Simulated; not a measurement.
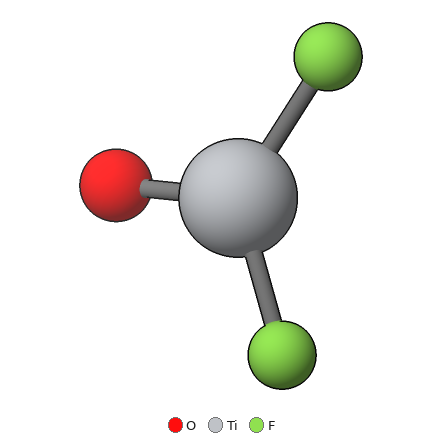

Charge 0, singlet. The computed structure is the end point of a PBE0-D4/def2-TZVP optimisation. No frequency run is at hand to confirm it as a minimum. Properties computed with RKS PBE0-D4/def2-TZVPP.

> What is the HOMO energy (Kohn–Sham orbital)?

−9.83 eV.

> What is the LUMO energy (Kohn–Sham orbital)?

−3.56 eV.

The PBE0-D4/def2-TZVPP run behind this (4 atoms in its input) took 2.8 s of wall time on 2 threads of Arm Neoverse V1. The host was shared, and the program was a development build.
